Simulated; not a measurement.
# GaAs4: a trial structure relaxed, part 3 of 3

Where does this trial cell of GaAs4 go when cell and atoms are let free?

DFT PBE, scalar-relativistic, plane waves, PAW. Earlier steps stand in the parts before.

**4. Full relaxation**

The end of the coarse run is made exact in the group found at a tolerance of 0.06 Å and reduced to its primitive cell.

File input.yaml:

```yaml
crystal:
  lattice:
    - [-2.4839069477, 2.4839069477, 4.7428514048]
    - [2.4839069477, -2.4839069477, 4.7428514048]
    - [2.4839069477, 2.4839069477, -4.7428514048]
  atoms:
    - { symbol: Ga, position: [0.0, 0.0, 0.0] }
    - { symbol: As, position: [0.75, 0.25, 0.5] }
    - { symbol: As, position: [0.25, 0.75, 0.5] }
    - { symbol: As, position: [0.3478154983, 0.3478154983, 0.0] }
    - { symbol: As, position: [0.6521845017, 0.6521845017, 0.0] }
basis:
  ecutwfc: 420
kpoints:
  mp_grid: { grid: [10, 10, 10] }
hamiltonian:
  xc: pbe
scf:
  occupations: { method: gaussian, width: 0.1 }
output:
  forces: true
  stress: true
  eigenvalues: true
  write_density: true
  write_potential: true
  elf: true
  volumetric_format: npy
relax:
  adjacent_minimum: "off"
  f_tol: 0.01
  max_steps: 80
  cell: { stress_tol: 0.05 }
```

The run is started by

```bash
dft run input.yaml --threads 1 --pin off --max-ram 2560MiB --backend cpu --events-out ev --progress --plain --runs-dir out
```

What it wrote:

```text
Warning: RAYON_NUM_THREADS=1 ignored (pool sized by the plan → 1); use --threads N
[... 9 set-up lines as earlier in the session ...]
Crystal: 5 atoms, lattice volume = 117.050 Å³
Basis set: ecut = 420 eV, 2299 PW (Γ), exchange–correlation on 80×80×80 points (8 copies of the dense FFT grid, shifted against one another)
Bands: 44, of which v1, the nominal top of the filled ones, is band 37 counted from 1 (36 counted from 0)
[... 1 set-up line as earlier in the session ...]
Space group: I4/mmm (ITA 139), of the structure as read, at distance tolerance 4.9e-5 Å
k-points: 102 of 1000
[... 8 set-up lines as earlier in the session ...]
SCF iter   1: F=—  HF=-23206.314559 eV  |F-HF|=—  |Δ(HF+E_count)|=         —  Δρ=2.17e-3  dr2=6.99e-3  ethr=1.77e-3  ⟨swp⟩=6.4  Hψ=16404  notcnv=0
preconditioner: auto → LDOS  [metal: Δε(μ)=0.015 eV  Ē_g=11.266 eV  σ=0.100 eV  W_gap=0.08  n_scr=30 (ndim 8)  ℏωp=19.7 eV  f_vac=0.014  D(μ)=2.12/eV (n_scr^D=14)  β→1.0]
SCF iter   2: F=—  HF=-23206.313875 eV  |F-HF|=—  |Δ(HF+E_count)|=   6.84e-4  Δρ=6.63e-4  dr2=6.42e-4  ethr=9.58e-6  ⟨swp⟩=2.0  Hψ=8274  notcnv=0  defer=1
SCF iter   3: F=—  HF=-23206.313626 eV  |F-HF|=—  |Δ(HF+E_count)|=   2.49e-4  Δρ=2.90e-4  dr2=1.25e-4  ethr=8.79e-7  ⟨swp⟩=2.0  Hψ=8016  notcnv=0  defer=1
SCF iter   4: F=—  HF=-23206.313538 eV  |F-HF|=—  |Δ(HF+E_count)|=   8.88e-5  Δρ=7.66e-5  dr2=1.09e-5  ethr=1.71e-7  ⟨swp⟩=2.0  Hψ=8007  notcnv=0  defer=1
SCF iter   5: F=—  HF=-23206.313533 eV  |F-HF|=—  |Δ(HF+E_count)|=   4.44e-6  Δρ=4.07e-5  dr2=1.49e-6  ethr=1.50e-8  ⟨swp⟩=2.0  Hψ=8008  notcnv=0  defer=1
SCF iter   6: F=-23206.313532 eV  HF=-23206.313532 eV  |F-HF|=2.38e-9  |Δ(HF+E_count)|=   9.03e-7  Δρ=4.94e-6  dr2=2.44e-8  ethr=1.37e-10  ⟨swp⟩=9.6  Hψ=29585  notcnv=0
SCF 1 converged in 6 iterations: F = -23206.313532 eV  dr2 = 2.44e-8
relax step   1: F+E_penalty+E_count = -23206.31353225 eV  Δ(F+E_penalty+E_count) = +0.000e0 eV  max|allowed force component| = 5.833e-2 eV/Å  Δτ_max = 0.0000 Å  P = +0.153 GPa  Ω = 117.050 Å³  (6 SCF iters, dr2 threshold 1.00e-7 eV, accepted)
Crystal: 5 atoms, lattice volume = 116.909 Å³
Basis set: ecut = 420 eV, 2315 PW (Γ), exchange–correlation on 80×80×80 points (8 copies of the dense FFT grid, shifted against one another)
[... 2 set-up lines as earlier in the session ...]
iter 1 solved again at ethr=2.15e-6 eV; its pass at ethr=3.10e-3 eV (dr2=1.57e-3 eV) is discarded
SCF iter   1: F=—  HF=-23206.323005 eV  |F-HF|=—  |Δ(HF+E_count)|=         —  Δρ=9.98e-4  dr2=1.53e-3  ethr=2.15e-6  ⟨swp⟩=2.0  Hψ=21351  notcnv=0
preconditioner: auto → LDOS  [metal: Δε(μ)=0.005 eV  Ē_g=11.270 eV  σ=0.100 eV  W_gap=0.03  n_scr=34 (ndim 8)  ℏωp=19.7 eV  f_vac=0.012  D(μ)=2.22/eV (n_scr^D=14)  β→1.0]
SCF iter   2: F=—  HF=-23206.322866 eV  |F-HF|=—  |Δ(HF+E_count)|=   1.39e-4  Δρ=5.08e-4  dr2=5.96e-4  ethr=2.10e-6  ⟨swp⟩=2.0  Hψ=8224  notcnv=0
SCF iter   3: F=—  HF=-23206.322678 eV  |F-HF|=—  |Δ(HF+E_count)|=   1.88e-4  Δρ=1.14e-4  dr2=2.21e-5  ethr=8.17e-7  ⟨swp⟩=2.0  Hψ=7907  notcnv=0
SCF iter   4: F=—  HF=-23206.322674 eV  |F-HF|=—  |Δ(HF+E_count)|=   3.81e-6  Δρ=2.18e-5  dr2=8.15e-7  ethr=3.02e-8  ⟨swp⟩=2.0  Hψ=6173  notcnv=0
SCF iter   5: F=-23206.322674 eV  HF=-23206.322674 eV  |F-HF|=2.75e-7  |Δ(HF+E_count)|=   1.05e-7  Δρ=1.25e-5  dr2=1.09e-7  ethr=6.85e-10  ⟨swp⟩=10.5  Hψ=38140  notcnv=0
SCF 2 converged in 5 iterations: F = -23206.322674 eV  dr2 = 1.09e-7
relax step   2: F+E_penalty+E_count = -23206.32267377 eV  Δ(F+E_penalty+E_count) = -9.142e-3 eV  max|allowed force component| = 2.228e-3 eV/Å  Δτ_max = 0.0086 Å  P = -0.100 GPa  Ω = 116.909 Å³  energy of the carried Pulay correction = +1.956e-5 eV  (5 SCF iters, dr2 threshold 5.00e-7 eV, accepted)
Crystal: 5 atoms, lattice volume = 114.056 Å³
Basis set: ecut = 420 eV, 2243 PW (Γ), exchange–correlation on 80×80×80 points (8 copies of the dense FFT grid, shifted against one another)
iter 1 solved again at ethr=2.18e-5 eV; its pass at ethr=3.10e-3 eV (dr2=1.59e-2 eV) is discarded
SCF iter   1: F=—  HF=-23206.358783 eV  |F-HF|=—  |Δ(HF+E_count)|=         —  Δρ=3.09e-3  dr2=1.60e-2  ethr=2.18e-5  ⟨swp⟩=2.0  Hψ=27194  notcnv=0
preconditioner: auto → Kerker (q_TF=auto, 2.533 Å⁻¹)  [metal: Δε(μ)=0.018 eV  Ē_g=11.342 eV  σ=0.100 eV  W_gap=0.10  n_scr=34 (ndim 8)  ℏωp=20.0 eV  f_vac=0.001  D(μ)=3.06/eV (n_scr^D=14)]
SCF iter   2: F=—  HF=-23206.356147 eV  |F-HF|=—  |Δ(HF+E_count)|=   2.64e-3  Δρ=1.84e-3  dr2=6.61e-3  ethr=2.18e-5  ⟨swp⟩=1.2  Hψ=4522  notcnv=0
SCF iter   3: F=—  HF=-23206.354844 eV  |F-HF|=—  |Δ(HF+E_count)|=   1.30e-3  Δρ=3.98e-4  dr2=3.13e-4  ethr=9.05e-6  ⟨swp⟩=2.0  Hψ=8212  notcnv=0
SCF iter   4: F=—  HF=-23206.354784 eV  |F-HF|=—  |Δ(HF+E_count)|=   6.02e-5  Δρ=2.01e-4  dr2=7.57e-5  ethr=4.29e-7  ⟨swp⟩=2.0  Hψ=8207  notcnv=0
SCF iter   5: F=—  HF=-23206.354778 eV  |F-HF|=—  |Δ(HF+E_count)|=   6.11e-6  Δρ=5.69e-5  dr2=7.50e-6  ethr=1.04e-7  ⟨swp⟩=2.0  Hψ=8218  notcnv=0
SCF iter   6: F=—  HF=-23206.354780 eV  |F-HF|=—  |Δ(HF+E_count)|=   1.83e-6  Δρ=2.31e-5  dr2=6.20e-7  ethr=1.03e-8  ⟨swp⟩=2.6  Hψ=6631  notcnv=0
SCF iter   7: F=-23206.354780 eV  HF=-23206.354780 eV  |F-HF|=2.79e-7  |Δ(HF+E_count)|=   2.03e-7  Δρ=1.16e-5  dr2=1.54e-7  ethr=6.85e-10  ⟨swp⟩=11.8  Hψ=44552  notcnv=0
SCF 3 converged in 7 iterations: F = -23206.354780 eV  dr2 = 1.54e-7
relax step   3: F+E_penalty+E_count = -23206.35477958 eV  Δ(F+E_penalty+E_count) = -3.211e-2 eV  max|allowed force component| = 1.365e-3 eV/Å  Δτ_max = 0.0084 Å  P = +0.003 GPa  Ω = 114.056 Å³  energy of the carried Pulay correction = +4.222e-4 eV  (7 SCF iters, dr2 threshold 5.00e-7 eV, accepted)
[... 12 lines left out ...]
relax step   4: F+E_penalty+E_count = -23206.35969322 eV  Δ(F+E_penalty+E_count) = -4.914e-3 eV  max|allowed force component| = 1.593e-1 eV/Å  Δτ_max = 0.0125 Å  P = +0.510 GPa  Ω = 110.963 Å³  energy of the carried Pulay correction = +8.701e-4 eV  (7 SCF iters, dr2 threshold 5.00e-7 eV, accepted)
[... 12 lines left out ...]
relax step   5: F+E_penalty+E_count = -23206.36501366 eV  Δ(F+E_penalty+E_count) = -5.320e-3 eV  max|allowed force component| = 1.151e-1 eV/Å  Δτ_max = 0.0271 Å  P = -0.492 GPa  Ω = 113.798 Å³  energy of the carried Pulay correction = +4.591e-4 eV  (7 SCF iters, dr2 threshold 5.00e-7 eV, accepted)
[... 12 lines left out ...]
relax step   6: F+E_penalty+E_count = -23206.36890613 eV  Δ(F+E_penalty+E_count) = -3.892e-3 eV  max|allowed force component| = 6.053e-3 eV/Å  Δτ_max = 0.0205 Å  P = -0.030 GPa  Ω = 112.753 Å³  energy of the carried Pulay correction = +6.095e-4 eV  (6 SCF iters, dr2 threshold 5.00e-7 eV, accepted)
[... 10 lines left out ...]
relax step   7: F+E_penalty+E_count = -23206.36906785 eV  Δ(F+E_penalty+E_count) = -1.617e-4 eV  max|allowed force component| = 1.202e-3 eV/Å  Δτ_max = 0.0025 Å  P = +0.007 GPa  Ω = 112.584 Å³  energy of the carried Pulay correction = +6.338e-4 eV  (6 SCF iters, dr2 threshold 2.91e-8 eV, accepted)
[... 1 set-up line as earlier in the session ...]
iter 1 solved again at ethr=3.35e-8 eV; its pass at ethr=3.10e-3 eV (dr2=2.45e-5 eV) is discarded
SCF iter   1: F=—  HF=-23206.367652 eV  |F-HF|=—  |Δ(HF+E_count)|=         —  Δρ=2.61e-4  dr2=2.26e-6  ethr=3.35e-8  ⟨swp⟩=2.5  Hψ=25611  notcnv=0
preconditioner: auto → Kerker (q_TF=auto, 2.538 Å⁻¹)  [metal: Δε(μ)=0.009 eV  Ē_g=11.362 eV  σ=0.100 eV  W_gap=0.05  n_scr=34 (ndim 8)  ℏωp=20.1 eV  f_vac=0.000  D(μ)=2.73/eV (n_scr^D=14)]
SCF iter   2: F=—  HF=-23206.368368 eV  |F-HF|=—  |Δ(HF+E_count)|=   7.17e-4  Δρ=1.35e-4  dr2=9.20e-7  ethr=3.09e-9  ⟨swp⟩=2.0  Hψ=7846  notcnv=0
SCF iter   3: F=—  HF=-23206.368605 eV  |F-HF|=—  |Δ(HF+E_count)|=   2.37e-4  Δρ=2.80e-5  dr2=3.53e-8  ethr=1.26e-9  ⟨swp⟩=2.0  Hψ=6156  notcnv=0
SCF iter   4: F=—  HF=-23206.368616 eV  |F-HF|=—  |Δ(HF+E_count)|=   1.07e-5  Δρ=3.41e-6  dr2=7.22e-9  ethr=4.84e-11  ⟨swp⟩=2.0  Hψ=8225  notcnv=0
SCF iter   5: F=—  HF=-23206.368616 eV  |F-HF|=—  |Δ(HF+E_count)|=   6.43e-8  Δρ=1.37e-6  dr2=1.37e-9  ethr=9.88e-12  ⟨swp⟩=3.0  Hψ=9097  notcnv=0
SCF iter   6: F=—  HF=-23206.368616 eV  |F-HF|=—  |Δ(HF+E_count)|=   6.47e-9  Δρ=7.13e-7  dr2=2.44e-10  ethr=1.88e-12  ⟨swp⟩=2.5  Hψ=7775  notcnv=0
SCF iter   7: F=-23206.368616 eV  HF=-23206.368616 eV  |F-HF|=5.82e-11  |Δ(HF+E_count)|=   4.70e-9  Δρ=1.38e-7  dr2=3.28e-11  ethr=1.00e-12  ⟨swp⟩=5.0  Hψ=19180  notcnv=0
SCF 8 converged in 7 iterations: F = -23206.368616 eV  dr2 = 3.28e-11
relax step   8: F+E_penalty+E_count = -23206.36861572 eV  Δ(F+E_penalty+E_count) = +4.521e-4 eV  max|allowed force component| = 1.220e-3 eV/Å  Δτ_max = 0.0000 Å  P = +0.006 GPa  Ω = 112.584 Å³  stress off target by 1.52e-2 GPa  SCF on the basis re-selected at this cell (its energy is not comparable with the rows above)  (7 SCF iters)
basis re-selected at this cell: Δ(F+E_penalty+E_count) = +4.521e-4 eV, ΔP = -0.000 GPa vs the last step (what re-selecting the basis moved, of the pressure what is left beyond the Pulay correction that the steps carried, after the strain that the cell walked since its last selection, with what the two solves' SCF thresholds leave and, on support functions, any second-order correction that the steps lacked; it is no measure of the basis error at this ecutwfc). This SCF's stress stands 1.52e-2 GPa from its target on what of the cell is left free (relax.cell.stress_tol is 5.00e-2 GPa) and its largest allowed force component is 1.22e-3 eV/Å (relax.f_tol is 1.00e-2 eV/Å): within both
SCF converged after 7 iterations
Free energy (F): -23206.368616 eV
Harris-Foulkes:  -23206.368616 eV  (|F-HF|=5.82e-11)
Internal energy: -23206.354979 eV  (E = F + TS)
E sigma→0 (E₀):  -23206.361797 eV
Entropy (-TS):   -0.013637 eV (-2.727 meV/atom)
Fermi energy:    9.388702 eV
--- Per-component energies (eV) ---
  E_band       = -1035.032289
  E_kinetic    = 520.956556
  E_local      = -8881.992312  (includes V_loc(G=0)·N_el)
  E_nonlocal   = -2262.647069
  E_hartree    = 4715.274339
  E_xc         = -385.150018
  E_vxc        = -373.135136  (∫ρ·V_xc dr)
  E_paw        = -9320.880267  (= ΣΔE_a)
  E_vpaw       = 531.236757  (= ΣTr[D̂ρ^β])
  E_aug_tail   = -0.000080  (compensation charges beyond the density's cutoff)
  E_ewald      = -7591.916128
  E_smearing   = -0.013637  (= −TS)
  E_closure    = 0.000000  (closes the sum)
  Σ components = -23206.368616   (vs F -23206.368616, Δ=0.00e0)
--- Forces (eV/Å), atoms counted from 1 ---
  atom   1  Ga     0.00000000     0.00000000    -0.00000000
  atom   2  As     0.00000000     0.00000000    -0.00000000
  atom   3  As     0.00000000    -0.00000000     0.00000000
  atom   4  As     0.00000000     0.00000000    -0.00121971
  atom   5  As     0.00000000    -0.00000000     0.00121971
  max |Σ_I F_I| component: 2.82e-18 eV/Å
--- Stress (GPa, compression-positive) ---
        0.015192      -0.000000       0.000000
       -0.000000       0.015192       0.000000
        0.000000      -0.000000      -0.011529
  P = ⅓ Tr σ = 0.0063 GPa (0.063 kbar)
--- Band table (eV; the first three rows and the last of 102) ---
  k-point 0: bands = ["-26.7764", "-26.7580", "-26.7549", "-26.7549", "-26.7480", "-26.7475", "-26.7423", "-26.7386", "-26.7386", "-26.7240", "-26.4408", "-26.4369", "-26.4328", "-26.4275", "-26.3719", "-26.3719", "-26.3707", "-26.3707", "-26.3511", "-26.3467", "-5.5053", "-5.4898", "-5.4877", "-5.4777", "-5.4777", "-4.7665", "-0.5230", "-0.4099", "1.3874", "4.0044", "4.0044", "5.1191", "6.1310", "6.1310", "6.4340", "7.0296", "7.8620", "9.2955", "9.2955", "12.5480", "13.1436", "15.0169", "15.0169", "15.4761"]
  k-point 1: bands = ["-26.7765", "-26.7582", "-26.7551", "-26.7543", "-26.7477", "-26.7476", "-26.7424", "-26.7389", "-26.7387", "-26.7239", "-26.4404", "-26.4368", "-26.4331", "-26.4285", "-26.3718", "-26.3714", "-26.3707", "-26.3704", "-26.3509", "-26.3468", "-5.5029", "-5.4895", "-5.4878", "-5.4784", "-5.4776", "-4.6694", "-0.6448", "-0.5764", "1.1503", "4.2158", "4.3823", "4.8910", "5.9384", "6.0517", "6.6593", "7.3906", "7.6715", "9.6186", "9.8564", "12.1036", "13.6700", "14.3401", "14.6141", "15.3867"]
  k-point 2: bands = ["-26.7768", "-26.7584", "-26.7557", "-26.7529", "-26.7478", "-26.7469", "-26.7427", "-26.7396", "-26.7391", "-26.7238", "-26.4394", "-26.4366", "-26.4339", "-26.4309", "-26.3715", "-26.3705", "-26.3703", "-26.3697", "-26.3502", "-26.3471", "-5.4985", "-5.4887", "-5.4879", "-5.4803", "-5.4772", "-4.3783", "-0.9360", "-0.9249", "0.5139", "4.2574", "4.7575", "5.3713", "5.7771", "5.9688", "7.3362", "7.6813", "8.0872", "10.3411", "10.9571", "11.0631", "13.0150", "13.6166", "14.9696", "15.1626"]
  k-point 101: bands = ["-26.7777", "-26.7563", "-26.7554", "-26.7554", "-26.7492", "-26.7464", "-26.7440", "-26.7380", "-26.7380", "-26.7224", "-26.4412", "-26.4369", "-26.4328", "-26.4275", "-26.3718", "-26.3718", "-26.3708", "-26.3708", "-26.3507", "-26.3471", "-5.4933", "-5.4914", "-5.4874", "-5.4750", "-5.4750", "-4.1027", "-2.2332", "-0.5731", "2.6086", "3.3624", "3.3624", "3.4043", "6.8849", "6.8849", "7.8436", "9.4115", "9.8805", "10.3271", "12.2834", "12.2834", "12.8464", "12.8464", "13.1735", "13.1735"]
--- Relaxed structure (7 steps of the walk, 7 accepted, 1 SCFs on fresh bases) ---
  F+E_penalty+E_count = -23206.36861572 eV   max|allowed force component| = 1.220e-3 eV/Å   (the final SCF, on the basis selected at the relaxed cell)
  cell:  # Å, volume = 112.5841 Å³
    - [-2.554421382508564, 2.5544213825085635, 4.313520730801184]
    - [2.554421382508564, -2.5544213825085635, 4.313520730801184]
    - [2.554421382508564, 2.5544213825085635, -4.313520730801184]
  atoms:
    - { symbol: Ga, position: [-2.1945323535388635e-19, -2.1945323535388644e-19, -1.831795469563775e-34] }
    - { symbol: As, position: [0.7500000000000001, 0.24999999999999994, 0.5000000000000001] }
    - { symbol: As, position: [0.24999999999999994, 0.7500000000000001, 0.5000000000000001] }
    - { symbol: As, position: [0.34555892221812007, 0.34555892221812007, 8.177909698354902e-35] }
    - { symbol: As, position: [0.6544410777818802, 0.6544410777818802, 4.940274199908902e-35] }
```

It took 8.6 min on 1 thread of Intel Xeon at 2.50GHz (Skylake/Cascade Lake), shared host; peak memory 0.7 GiB.

The steps of the relaxation:

| step | E - E(step 1) (eV/cell) | largest force component (eV/Å) | pressure (GPa) | volume (Å³) |
| --- | --- | --- | --- | --- |
| 1 | 0.0000 | 0.0583 | 0.15 | 117.05 |
| 2 | -0.0091 | 0.0022 | -0.10 | 116.91 |
| 3 | -0.0412 | 0.0014 | 0.00 | 114.06 |
| 4 | -0.0462 | 0.1593 | 0.51 | 110.96 |
| 5 | -0.0515 | 0.1151 | -0.49 | 113.80 |
| 6 | -0.0554 | 0.0061 | -0.03 | 112.75 |
| 7 | -0.0555 | 0.0012 | 0.01 | 112.58 |
| 8 | -0.0551 | 0.0012 | 0.01 | 112.58 |

Step 1 is the start. Step 8 repeats the geometry before it on a plane-wave basis chosen anew for that cell, so its energy need not be comparable with the rows above.

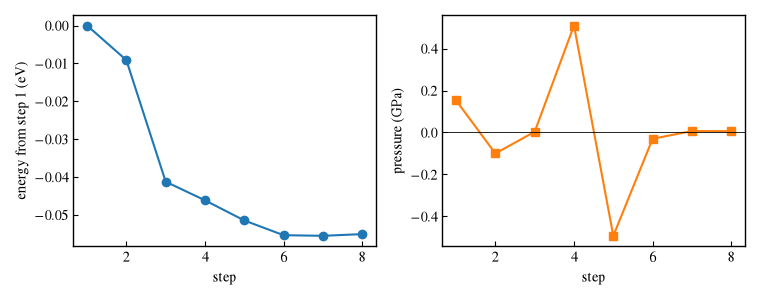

Energy and pressure along the relaxation.

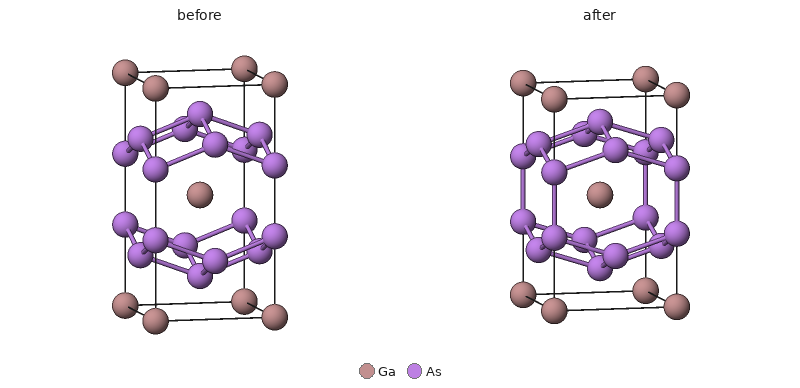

Before and after, at one scale.

Lengths and angles in the start's conventional setting:

|  | before | after | change |
| --- | --- | --- | --- |
| a (Å) | 4.968 | 5.109 | +2.8 % |
| b (Å) | 4.968 | 5.109 | +2.8 % |
| c (Å) | 9.486 | 8.627 | -9.1 % |
| volume (Å³/atom) | 23.41 | 22.52 | -3.8 % |
| shortest distance (Å) | 2.652 | 2.665 | +0.5 % |
| space group (0.01 Å) | I4/mmm | I4/mmm | same |

The run keeps the 16 symmetry operations of the start, so it could not have lowered the symmetry.

The maps below are laid out on this run's own conventional cell (a, b, c = 5.109, 5.109, 8.627 Å).

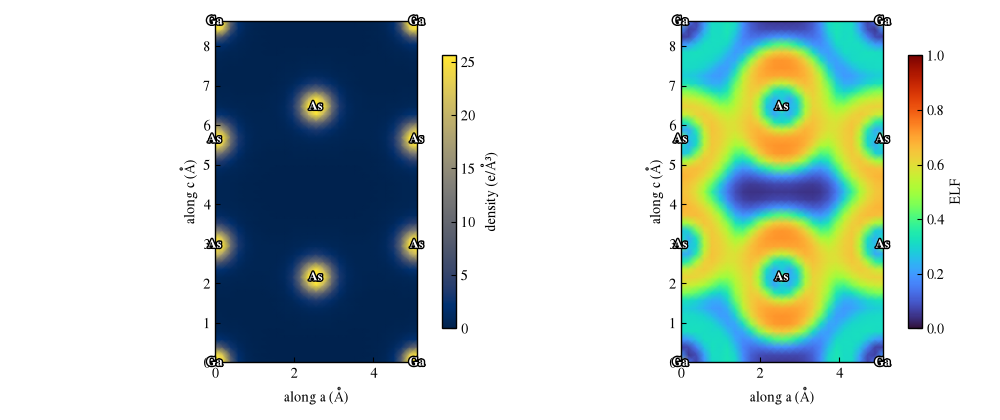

Density (left) and ELF (right) in a lattice plane of the grid's cell (edges 5.11 and 8.63 Å, at 0.000 of the third edge), which holds Ga and As. Only atoms in the plane are labelled; the density scale stops at 25.61 e/Å³. Both are smooth fields of the valence electrons: close to the nuclei they are not physical.

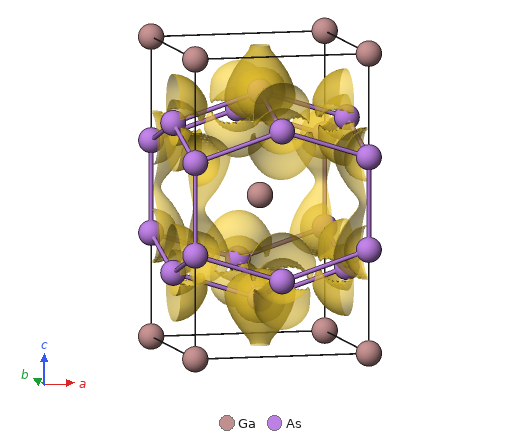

Surface of ELF = 0.62, drawn in one cell.

Outside the cores ELF peaks at 0.72 beside As, off the lines to its neighbours, 1.0 Å from As; 0.68 on the As–As line, 0.9 Å from As; 0.65 in the shell around As, 0.8 Å from As.

**5. The same system, input altered**

File input.yaml:

```yaml
crystal:
  lattice:
    - [-2.5544213825, 2.5544213825, 4.3135207308]
    - [2.5544213825, -2.5544213825, 4.3135207308]
    - [2.5544213825, 2.5544213825, -4.3135207308]
  atoms:
    - { symbol: Ga, position: [0.0, 0.0, 0.0] }
    - { symbol: As, position: [0.75, 0.25, 0.5] }
    - { symbol: As, position: [0.25, 0.75, 0.5] }
    - { symbol: As, position: [0.3455589222, 0.3455589222, 0.0] }
    - { symbol: As, position: [0.6544410778, 0.6544410778, 0.0] }
basis:
  ecutwfc: 420
kpoints:
  mp_grid: { grid: [10, 10, 10] }
hamiltonian:
  xc: pbe
scf:
  occupations: { method: gaussian, width: 0.1 }
  mixing_beta: 60
  max_iter: 80
output:
  forces: true
  eigenvalues: true
  stress: true
```

The run is started by

```bash
dft run input.yaml --threads 1 --pin off --max-ram 2560MiB --backend cpu --events-out ev --progress --plain --runs-dir out
```

What it wrote:

```text
Error: YAML parse error: error: line 20 column 3: unknown field `mixing_beta`, expected one of max_iter, algorithm, n_extra_bands, self_checks, convergence, lower_state_search, omitted_lower_state_checks, lower_solution_reach, mixing, occupations, eigensolver, initial_density, exx
  --> <input>:20:3
   |
18 | scf:
19 |   occupations: { method: gaussian, width: 0.1 }
20 |   mixing_beta: 60
   |   ^ unknown field `mixing_beta`, expected one of max_iter, algorithm, n_extra_bands, self_checks, convergence, lower_state_search, omitted_lower_state_checks, lower_solution_reach, mixing, occupations, eigensolver, initial_density, exx
21 |   max_iter: 80
22 | output:
   |
```

Wall time 0.06 s (1 thread of Intel Xeon at 2.50GHz (Skylake/Cascade Lake), shared host); peak memory 0.027 GiB.

**6. Reading the log**

The run ended at the input check. It says: «line 20 column 3: unknown field `mixing_beta`, expected one of max_iter, algorithm, n_extra_bands, self_checks, convergence, ...»

In the input, scf.mixing_beta is 60. A setting was typed under another program's name, or in the wrong section.

The cure: delete scf.mixing_beta.

**7. Outcome**

What follows sums up all 3 parts. Changes of volume or cell count from the first structure of part 1.

```
                              quantity                                                                      value
symmetry at the end (tolerance 0.05 Å)                                               space group I4/mmm (No. 139)
                     conventional cell  a = 5.109 Å, b = 5.109 Å, c = 8.627 Å, α = 90.00°, β = 90.00°, γ = 90.00°
                                volume                                                              22.52 Å³/atom
              energy over the elements                                                              +0.24 eV/atom
                       gap on the mesh                                                               none (metal)
```

**Reading.** The space group I4/mmm (No. 139) is kept, and the volume per atom shrinks by 16.2 % from the first guess. With a positive formation energy it can't be a ground state. No finished test with a distortion of lower symmetry is shown, so the end may be a saddle point.
